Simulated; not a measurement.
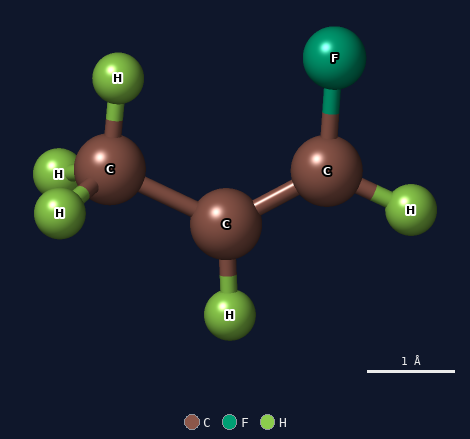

**Figure 1.** The structure as given in the input (ball-and-stick view, seen at a tilt).

## C$_{3}$H$_{5}$F: molecular dynamics (part 1 of 4)

System: C$_{3}$H$_{5}$F.
Method: RKS B3LYP/6-31G*.

It belongs to a series of runs on one base structure; here: dynamics from the start.

## Input
```yaml
crystal:
  periodic: [false, false, false]
  atoms:
    - { symbol: C, position_ang: [-0.398575, 0.601826, -0.895406] }
    - { symbol: C, position_ang: [-0.397774, -0.317299, 0.290357] }
    - { symbol: C, position_ang: [0.662722, -0.606005, 1.035618] }
    - { symbol: F, position_ang: [1.886373, -0.082408, 0.791] }
    - { symbol: H, position_ang: [-0.716998, 0.074446, -1.804022] }
    - { symbol: H, position_ang: [-1.098013, 1.435189, -0.749344] }
    - { symbol: H, position_ang: [0.597039, 1.016694, -1.071158] }
    - { symbol: H, position_ang: [-1.331831, -0.794869, 0.577274] }
    - { symbol: H, position_ang: [0.670858, -1.269973, 1.894581] }
basis:
  gaussian: { orbitals: "6-31G*" }
hamiltonian:
  xc: b3lyp
md:
  timestep: 0.5
  n_steps: 100
  ensemble: nve
  temperature: 200.0
  initial_velocities: maxwell_boltzmann
  seed: 253855
  masses: [{ species: H, mass: 3.016 }]
scf:
  lower_state_search: "off"
```

Run on 1 thread of Arm Neoverse N1, 24 GiB of memory available, shared host.

Run as:
```bash
dft run input.yaml --threads 1 --pin off --max-ram 2048MiB --backend cpu --events-out ev --progress --plain --runs-dir out
```

## The program's output
```
Engine: dft, aarch64-unknown-linux-gnu
Functional definition: B3LYP
  parameter a0 = 0.2
  parameter ax = 0.72
  parameter ac = 0.81
  exchange = (1 - a0 - ax)*slater_x + ax*b88_x + a0*exact_x
  correlation = (1 - ac)*vwn_rpa_c + ac*lyp_c
these checks for a lower state are left out or cut short: stability, starts, cluster_reference, orbital_swaps, neighbouring_geometries, increment
800 factors; integrals over basis functions are off by at most 3.7e-4 eV
mean field evaluation 1: about -5904.0328 eV, gradient 4.5e1 eV
mean field evaluation 2: about -5901.9838 eV, gradient 5.1e1 eV
mean field evaluation 4: about -5908.6555 eV, gradient 2.4e0 eV
mean field evaluation 8: about -5908.6637 eV, gradient 4.8e-2 eV
mean field evaluation 16: about -5908.6637 eV, gradient 8.3e-7 eV
mean field -5908.66374715 eV, -217.1393876715 hartree, gradient 8.3e-7 eV, S^2 0.000000; 0 other end points of the search recorded, 0 dependent functions left out
the calculation of the forces begins
reference -5908.66390681 eV, -217.1393935391 hartree; 16, 16 occupied and 54, 54 virtual orbitals, 800 factors
md step     0: t =     0.00 fs  T =   200.0 K  F+E_penalty+E_count = -5908.66374715 eV  E_kin = 0.180964 eV  conserved = -5908.48278315 eV  (14 SCF iters)
these checks for a lower state are left out or cut short: stability, starts, cluster_reference, orbital_swaps, neighbouring_geometries, increment
800 factors; integrals over basis functions are off by at most 3.6e-4 eV
mean field -5908.66101956 eV, -217.1392874346 hartree, gradient 1.8e-6 eV, S^2 0.000000; 0 other end points of the search recorded, 0 dependent functions left out
the calculation of the forces begins
reference -5908.66117913 eV, -217.1392932987 hartree; 16, 16 occupied and 54, 54 virtual orbitals, 800 factors
md step     1: t =     0.50 fs  T =   197.0 K  F+E_penalty+E_count = -5908.66101956 eV  E_kin = 0.178268 eV  conserved = -5908.48275157 eV  (20 SCF iters)
[... from here on the SCF iterations and repeated set-up lines of each step are left out, up to the last step ...]
md step     2: t =     1.00 fs  T =   188.6 K  F+E_penalty+E_count = -5908.65334696 eV  E_kin = 0.170659 eV  conserved = -5908.48268822 eV  (20 SCF iters)
md step     3: t =     1.50 fs  T =   175.8 K  F+E_penalty+E_count = -5908.64169208 eV  E_kin = 0.159089 eV  conserved = -5908.48260321 eV  (20 SCF iters)
md step     4: t =     2.00 fs  T =   160.1 K  F+E_penalty+E_count = -5908.62737104 eV  E_kin = 0.144863 eV  conserved = -5908.48250824 eV  (20 SCF iters)
md step     5: t =     2.50 fs  T =   143.1 K  F+E_penalty+E_count = -5908.61187185 eV  E_kin = 0.129458 eV  conserved = -5908.48241420 eV  (15 SCF iters)
md step     6: t =     3.00 fs  T =   126.4 K  F+E_penalty+E_count = -5908.59667768 eV  E_kin = 0.114347 eV  conserved = -5908.48233097 eV  (14 SCF iters)
md step     7: t =     3.50 fs  T =   111.4 K  F+E_penalty+E_count = -5908.58310704 eV  E_kin = 0.100841 eV  conserved = -5908.48226641 eV  (14 SCF iters)
md step     8: t =     4.00 fs  T =    99.4 K  F+E_penalty+E_count = -5908.57218445 eV  E_kin = 0.089958 eV  conserved = -5908.48222642 eV  (14 SCF iters)
md step     9: t =     4.50 fs  T =    91.0 K  F+E_penalty+E_count = -5908.56454747 eV  E_kin = 0.082334 eV  conserved = -5908.48221393 eV  (13 SCF iters)
md step    10: t =     5.00 fs  T =    86.4 K  F+E_penalty+E_count = -5908.56039776 eV  E_kin = 0.078169 eV  conserved = -5908.48222892 eV  (13 SCF iters)
md step    11: t =     5.50 fs  T =    85.4 K  F+E_penalty+E_count = -5908.55949810 eV  E_kin = 0.077229 eV  conserved = -5908.48226908 eV  (14 SCF iters)
md step    12: t =     6.00 fs  T =    87.2 K  F+E_penalty+E_count = -5908.56121285 eV  E_kin = 0.078884 eV  conserved = -5908.48232930 eV  (14 SCF iters)
md step    13: t =     6.50 fs  T =    90.8 K  F+E_penalty+E_count = -5908.56459061 eV  E_kin = 0.082188 eV  conserved = -5908.48240240 eV  (14 SCF iters)
md step    14: t =     7.00 fs  T =    95.0 K  F+E_penalty+E_count = -5908.56848091 eV  E_kin = 0.086001 eV  conserved = -5908.48247952 eV  (14 SCF iters)
md step    15: t =     7.50 fs  T =    98.5 K  F+E_penalty+E_count = -5908.57167748 eV  E_kin = 0.089127 eV  conserved = -5908.48255098 eV  (14 SCF iters)
md step    16: t =     8.00 fs  T =   100.0 K  F+E_penalty+E_count = -5908.57307637 eV  E_kin = 0.090470 eV  conserved = -5908.48260654 eV  (20 SCF iters)
md step    17: t =     8.50 fs  T =    98.6 K  F+E_penalty+E_count = -5908.57183726 eV  E_kin = 0.089200 eV  conserved = -5908.48263684 eV  (20 SCF iters)
md step    18: t =     9.00 fs  T =    93.8 K  F+E_penalty+E_count = -5908.56752952 eV  E_kin = 0.084895 eV  conserved = -5908.48263487 eV  (20 SCF iters)
md step    19: t =     9.50 fs  T =    85.8 K  F+E_penalty+E_count = -5908.56023981 eV  E_kin = 0.077642 eV  conserved = -5908.48259746 eV  (21 SCF iters)
md step    20: t =    10.00 fs  T =    75.3 K  F+E_penalty+E_count = -5908.55061507 eV  E_kin = 0.068088 eV  conserved = -5908.48252677 eV  (14 SCF iters)
md step    21: t =    10.50 fs  T =    63.4 K  F+E_penalty+E_count = -5908.53981632 eV  E_kin = 0.057384 eV  conserved = -5908.48243244 eV  (14 SCF iters)
md step    22: t =    11.00 fs  T =    52.0 K  F+E_penalty+E_count = -5908.52936501 eV  E_kin = 0.047035 eV  conserved = -5908.48233021 eV  (14 SCF iters)
md step    23: t =    11.50 fs  T =    42.7 K  F+E_penalty+E_count = -5908.52089328 eV  E_kin = 0.038654 eV  conserved = -5908.48223967 eV  (14 SCF iters)
md step    24: t =    12.00 fs  T =    37.2 K  F+E_penalty+E_count = -5908.51583620 eV  E_kin = 0.033656 eV  conserved = -5908.48218012 eV  (14 SCF iters)
md step    25: t =    12.50 fs  T =    36.4 K  F+E_penalty+E_count = -5908.51513303 eV  E_kin = 0.032968 eV  conserved = -5908.48216527 eV  (13 SCF iters)
md step    26: t =    13.00 fs  T =    40.7 K  F+E_penalty+E_count = -5908.51901658 eV  E_kin = 0.036818 eV  conserved = -5908.48219908 eV  (14 SCF iters)
md step    27: t =    13.50 fs  T =    49.4 K  F+E_penalty+E_count = -5908.52695273 eV  E_kin = 0.044678 eV  conserved = -5908.48227444 eV  (14 SCF iters)
md step    28: t =    14.00 fs  T =    61.2 K  F+E_penalty+E_count = -5908.53775035 eV  E_kin = 0.055375 eV  conserved = -5908.48237529 eV  (14 SCF iters)
md step    29: t =    14.50 fs  T =    74.4 K  F+E_penalty+E_count = -5908.54981024 eV  E_kin = 0.067329 eV  conserved = -5908.48248099 eV  (14 SCF iters)
md step    30: t =    15.00 fs  T =    87.2 K  F+E_penalty+E_count = -5908.56144389 eV  E_kin = 0.078872 eV  conserved = -5908.48257214 eV  (20 SCF iters)
md step    31: t =    15.50 fs  T =    97.9 K  F+E_penalty+E_count = -5908.57117868 eV  E_kin = 0.088544 eV  conserved = -5908.48263440 eV  (20 SCF iters)
md step    32: t =    16.00 fs  T =   105.4 K  F+E_penalty+E_count = -5908.57798466 eV  E_kin = 0.095324 eV  conserved = -5908.48266092 eV  (20 SCF iters)
md step    33: t =    16.50 fs  T =   109.1 K  F+E_penalty+E_count = -5908.58138841 eV  E_kin = 0.098736 eV  conserved = -5908.48265223 eV  (20 SCF iters)
md step    34: t =    17.00 fs  T =   109.3 K  F+E_penalty+E_count = -5908.58147374 eV  E_kin = 0.098859 eV  conserved = -5908.48261447 eV  (20 SCF iters)
md step    35: t =    17.50 fs  T =   106.4 K  F+E_penalty+E_count = -5908.57879346 eV  E_kin = 0.096237 eV  conserved = -5908.48255663 eV  (20 SCF iters)
md step    36: t =    18.00 fs  T =   101.4 K  F+E_penalty+E_count = -5908.57422816 eV  E_kin = 0.091739 eV  conserved = -5908.48248897 eV  (20 SCF iters)
md step    37: t =    18.50 fs  T =    95.5 K  F+E_penalty+E_count = -5908.56882454 eV  E_kin = 0.086403 eV  conserved = -5908.48242154 eV  (14 SCF iters)
md step    38: t =    19.00 fs  T =    89.8 K  F+E_penalty+E_count = -5908.56363966 eV  E_kin = 0.081277 eV  conserved = -5908.48236221 eV  (15 SCF iters)
md step    39: t =    19.50 fs  T =    85.4 K  F+E_penalty+E_count = -5908.55961086 eV  E_kin = 0.077294 eV  conserved = -5908.48231693 eV  (15 SCF iters)
md step    40: t =    20.00 fs  T =    83.1 K  F+E_penalty+E_count = -5908.55745750 eV  E_kin = 0.075168 eV  conserved = -5908.48228943 eV  (14 SCF iters)
md step    41: t =    20.50 fs  T =    83.3 K  F+E_penalty+E_count = -5908.55761752 eV  E_kin = 0.075336 eV  conserved = -5908.48228152 eV  (14 SCF iters)
md step    42: t =    21.00 fs  T =    86.1 K  F+E_penalty+E_count = -5908.56021670 eV  E_kin = 0.077924 eV  conserved = -5908.48229317 eV  (14 SCF iters)
md step    43: t =    21.50 fs  T =    91.4 K  F+E_penalty+E_count = -5908.56506750 eV  E_kin = 0.082745 eV  conserved = -5908.48232285 eV  (14 SCF iters)
md step    44: t =    22.00 fs  T =    98.7 K  F+E_penalty+E_count = -5908.57169418 eV  E_kin = 0.089327 eV  conserved = -5908.48236766 eV  (14 SCF iters)
md step    45: t =    22.50 fs  T =   107.2 K  F+E_penalty+E_count = -5908.57938191 eV  E_kin = 0.096959 eV  conserved = -5908.48242308 eV  (14 SCF iters)
md step    46: t =    23.00 fs  T =   115.8 K  F+E_penalty+E_count = -5908.58724954 eV  E_kin = 0.104766 eV  conserved = -5908.48248351 eV  (13 SCF iters)
md step    47: t =    23.50 fs  T =   123.6 K  F+E_penalty+E_count = -5908.59434309 eV  E_kin = 0.111801 eV  conserved = -5908.48254208 eV  (14 SCF iters)
md step    48: t =    24.00 fs  T =   129.5 K  F+E_penalty+E_count = -5908.59974735 eV  E_kin = 0.117156 eV  conserved = -5908.48259093 eV  (20 SCF iters)
md step    49: t =    24.50 fs  T =   132.7 K  F+E_penalty+E_count = -5908.60270890 eV  E_kin = 0.120086 eV  conserved = -5908.48262270 eV  (20 SCF iters)
md step    50: t =    25.00 fs  T =   132.8 K  F+E_penalty+E_count = -5908.60275493 eV  E_kin = 0.120124 eV  conserved = -5908.48263083 eV  (20 SCF iters)
md step    51: t =    25.50 fs  T =   129.5 K  F+E_penalty+E_count = -5908.59979213 eV  E_kin = 0.117181 eV  conserved = -5908.48261162 eV  (20 SCF iters)
md step    52: t =    26.00 fs  T =   123.3 K  F+E_penalty+E_count = -5908.59416024 eV  E_kin = 0.111595 eV  conserved = -5908.48256552 eV  (20 SCF iters)
md step    53: t =    26.50 fs  T =   115.1 K  F+E_penalty+E_count = -5908.58661946 eV  E_kin = 0.104121 eV  conserved = -5908.48249825 eV  (20 SCF iters)
md step    54: t =    27.00 fs  T =   105.9 K  F+E_penalty+E_count = -5908.57825681 eV  E_kin = 0.095837 eV  conserved = -5908.48242022 eV  (14 SCF iters)
md step    55: t =    27.50 fs  T =    97.2 K  F+E_penalty+E_count = -5908.57031696 eV  E_kin = 0.087971 eV  conserved = -5908.48234577 eV  (14 SCF iters)
md step    56: t =    28.00 fs  T =    90.3 K  F+E_penalty+E_count = -5908.56397992 eV  E_kin = 0.081691 eV  conserved = -5908.48228935 eV  (13 SCF iters)
md step    57: t =    28.50 fs  T =    86.1 K  F+E_penalty+E_count = -5908.56013533 eV  E_kin = 0.077873 eV  conserved = -5908.48226257 eV  (13 SCF iters)
md step    58: t =    29.00 fs  T =    85.0 K  F+E_penalty+E_count = -5908.55920586 eV  E_kin = 0.076935 eV  conserved = -5908.48227039 eV  (14 SCF iters)
md step    59: t =    29.50 fs  T =    87.0 K  F+E_penalty+E_count = -5908.56106978 eV  E_kin = 0.078760 eV  conserved = -5908.48231022 eV  (14 SCF iters)
md step    60: t =    30.00 fs  T =    91.4 K  F+E_penalty+E_count = -5908.56510180 eV  E_kin = 0.082729 eV  conserved = -5908.48237243 eV  (15 SCF iters)
md step    61: t =    30.50 fs  T =    97.1 K  F+E_penalty+E_count = -5908.57032112 eV  E_kin = 0.087878 eV  conserved = -5908.48244327 eV  (15 SCF iters)
md step    62: t =    31.00 fs  T =   102.9 K  F+E_penalty+E_count = -5908.57560447 eV  E_kin = 0.093096 eV  conserved = -5908.48250841 eV  (14 SCF iters)
md step    63: t =    31.50 fs  T =   107.6 K  F+E_penalty+E_count = -5908.57990962 eV  E_kin = 0.097353 eV  conserved = -5908.48255621 eV  (20 SCF iters)
md step    64: t =    32.00 fs  T =   110.4 K  F+E_penalty+E_count = -5908.58245936 eV  E_kin = 0.099880 eV  conserved = -5908.48257969 eV  (20 SCF iters)
md step    65: t =    32.50 fs  T =   110.8 K  F+E_penalty+E_count = -5908.58285427 eV  E_kin = 0.100277 eV  conserved = -5908.48257720 eV  (20 SCF iters)
md step    66: t =    33.00 fs  T =   108.9 K  F+E_penalty+E_count = -5908.58110341 eV  E_kin = 0.098552 eV  conserved = -5908.48255133 eV  (20 SCF iters)
md step    67: t =    33.50 fs  T =   105.1 K  F+E_penalty+E_count = -5908.57758393 eV  E_kin = 0.095075 eV  conserved = -5908.48250883 eV  (20 SCF iters)
md step    68: t =    34.00 fs  T =   100.0 K  F+E_penalty+E_count = -5908.57294458 eV  E_kin = 0.090487 eV  conserved = -5908.48245733 eV  (14 SCF iters)
md step    69: t =    34.50 fs  T =    94.6 K  F+E_penalty+E_count = -5908.56798289 eV  E_kin = 0.085578 eV  conserved = -5908.48240526 eV  (14 SCF iters)
md step    70: t =    35.00 fs  T =    89.7 K  F+E_penalty+E_count = -5908.56351372 eV  E_kin = 0.081154 eV  conserved = -5908.48235997 eV  (15 SCF iters)
md step    71: t =    35.50 fs  T =    86.1 K  F+E_penalty+E_count = -5908.56025070 eV  E_kin = 0.077923 eV  conserved = -5908.48232722 eV  (15 SCF iters)
md step    72: t =    36.00 fs  T =    84.4 K  F+E_penalty+E_count = -5908.55871261 eV  E_kin = 0.076402 eV  conserved = -5908.48231064 eV  (14 SCF iters)
md step    73: t =    36.50 fs  T =    84.9 K  F+E_penalty+E_count = -5908.55916339 eV  E_kin = 0.076852 eV  conserved = -5908.48231158 eV  (14 SCF iters)
md step    74: t =    37.00 fs  T =    87.6 K  F+E_penalty+E_count = -5908.56158817 eV  E_kin = 0.079259 eV  conserved = -5908.48232950 eV  (14 SCF iters)
md step    75: t =    37.50 fs  T =    92.1 K  F+E_penalty+E_count = -5908.56570298 eV  E_kin = 0.083341 eV  conserved = -5908.48236185 eV  (14 SCF iters)
md step    76: t =    38.00 fs  T =    97.9 K  F+E_penalty+E_count = -5908.57099413 eV  E_kin = 0.088589 eV  conserved = -5908.48240479 eV  (14 SCF iters)
md step    77: t =    38.50 fs  T =   104.2 K  F+E_penalty+E_count = -5908.57677966 eV  E_kin = 0.094326 eV  conserved = -5908.48245366 eV  (14 SCF iters)
md step    78: t =    39.00 fs  T =   110.3 K  F+E_penalty+E_count = -5908.58228597 eV  E_kin = 0.099783 eV  conserved = -5908.48250297 eV  (20 SCF iters)
md step    79: t =    39.50 fs  T =   115.1 K  F+E_penalty+E_count = -5908.58673524 eV  E_kin = 0.104188 eV  conserved = -5908.48254724 eV  (20 SCF iters)
md step    80: t =    40.00 fs  T =   118.1 K  F+E_penalty+E_count = -5908.58943671 eV  E_kin = 0.106856 eV  conserved = -5908.48258068 eV  (20 SCF iters)
md step    81: t =    40.50 fs  T =   118.6 K  F+E_penalty+E_count = -5908.58987858 eV  E_kin = 0.107281 eV  conserved = -5908.48259787 eV  (20 SCF iters)
md step    82: t =    41.00 fs  T =   116.3 K  F+E_penalty+E_count = -5908.58781177 eV  E_kin = 0.105217 eV  conserved = -5908.48259480 eV  (20 SCF iters)
md step    83: t =    41.50 fs  T =   111.3 K  F+E_penalty+E_count = -5908.58331289 eV  E_kin = 0.100743 eV  conserved = -5908.48256946 eV  (20 SCF iters)
md step    84: t =    42.00 fs  T =   104.2 K  F+E_penalty+E_count = -5908.57681155 eV  E_kin = 0.094289 eV  conserved = -5908.48252301 eV  (20 SCF iters)
md step    85: t =    42.50 fs  T =    95.7 K  F+E_penalty+E_count = -5908.56906605 eV  E_kin = 0.086605 eV  conserved = -5908.48246081 eV  (14 SCF iters)
md step    86: t =    43.00 fs  T =    87.0 K  F+E_penalty+E_count = -5908.56107600 eV  E_kin = 0.078684 eV  conserved = -5908.48239201 eV  (14 SCF iters)
md step    87: t =    43.50 fs  T =    79.1 K  F+E_penalty+E_count = -5908.55393642 eV  E_kin = 0.071608 eV  conserved = -5908.48232837 eV  (14 SCF iters)
md step    88: t =    44.00 fs  T =    73.4 K  F+E_penalty+E_count = -5908.54865341 eV  E_kin = 0.066372 eV  conserved = -5908.48228176 eV  (14 SCF iters)
md step    89: t =    44.50 fs  T =    70.4 K  F+E_penalty+E_count = -5908.54595969 eV  E_kin = 0.063698 eV  conserved = -5908.48226125 eV  (14 SCF iters)
md step    90: t =    45.00 fs  T =    70.6 K  F+E_penalty+E_count = -5908.54617464 eV  E_kin = 0.063904 eV  conserved = -5908.48227070 eV  (14 SCF iters)
md step    91: t =    45.50 fs  T =    73.9 K  F+E_penalty+E_count = -5908.54914617 eV  E_kin = 0.066839 eV  conserved = -5908.48230751 eV  (14 SCF iters)
md step    92: t =    46.00 fs  T =    79.5 K  F+E_penalty+E_count = -5908.55429107 eV  E_kin = 0.071928 eV  conserved = -5908.48236338 eV  (14 SCF iters)
md step    93: t =    46.50 fs  T =    86.5 K  F+E_penalty+E_count = -5908.56072269 eV  E_kin = 0.078296 eV  conserved = -5908.48242685 eV  (14 SCF iters)
md step    94: t =    47.00 fs  T =    93.9 K  F+E_penalty+E_count = -5908.56743059 eV  E_kin = 0.084945 eV  conserved = -5908.48248587 eV  (15 SCF iters)
md step    95: t =    47.50 fs  T =   100.5 K  F+E_penalty+E_count = -5908.57346877 eV  E_kin = 0.090938 eV  conserved = -5908.48253073 eV  (15 SCF iters)
md step    96: t =    48.00 fs  T =   105.6 K  F+E_penalty+E_count = -5908.57811068 eV  E_kin = 0.095555 eV  conserved = -5908.48255537 eV  (15 SCF iters)
md step    97: t =    48.50 fs  T =   108.7 K  F+E_penalty+E_count = -5908.58094645 eV  E_kin = 0.098389 eV  conserved = -5908.48255792 eV  (21 SCF iters)
md step    98: t =    49.00 fs  T =   109.8 K  F+E_penalty+E_count = -5908.58191401 eV  E_kin = 0.099374 eV  conserved = -5908.48254044 eV  (20 SCF iters)
md step    99: t =    49.50 fs  T =   109.2 K  F+E_penalty+E_count = -5908.58127023 eV  E_kin = 0.098762 eV  conserved = -5908.48250782 eV  (20 SCF iters)
these checks for a lower state are left out or cut short: stability, starts, cluster_reference, orbital_swaps, neighbouring_geometries, increment
800 factors; integrals over basis functions are off by at most 3.8e-4 eV
mean field -5908.57951739 eV, -217.1362922851 hartree, gradient 2.1e-6 eV, S^2 0.000000; 0 other end points of the search recorded, 0 dependent functions left out
the calculation of the forces begins
reference -5908.57967847 eV, -217.1362982047 hartree; 16, 16 occupied and 54, 54 virtual orbitals, 800 factors
md step   100: t =    50.00 fs  T =   107.3 K  F+E_penalty+E_count = -5908.57951739 eV  E_kin = 0.097051 eV  conserved = -5908.48246624 eV  (20 SCF iters)
```

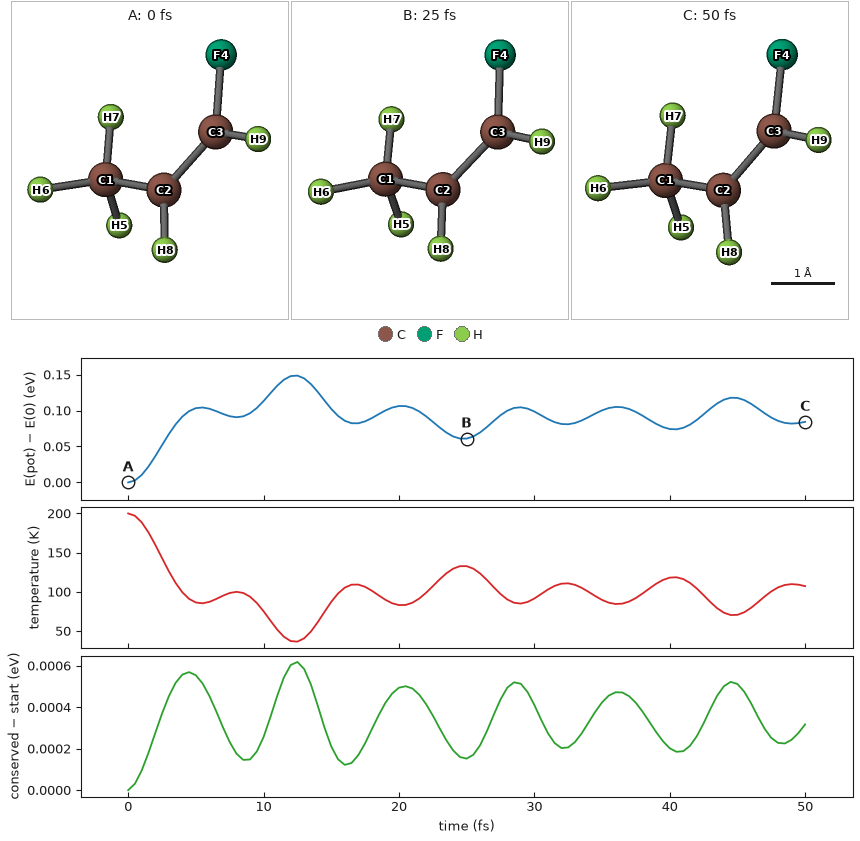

**Figure 2.** Frames of the molecular dynamics (ball-and-stick, seen at a tilt) above the curves, on which the letters mark them. The trajectory kept here has 101 frames over 50 fs. The temperature starts at 200 K, ranges from 36 to 200 K and averages 99 K over the second half. The potential energy ends 0.084 eV above its first value. The conserved quantity stays within 0.00062 eV. After an unweighted best fit of the last frame on the first, the root-mean-square displacement is 0.05 Å, and H7 has moved furthest (0.08 Å).

Timing: the B3LYP/6-31G* dynamics run behind this (9 atoms in its input) took 4.5 min of wall time on one thread of Arm Neoverse N1. The machine was shared, and the program was a development build.
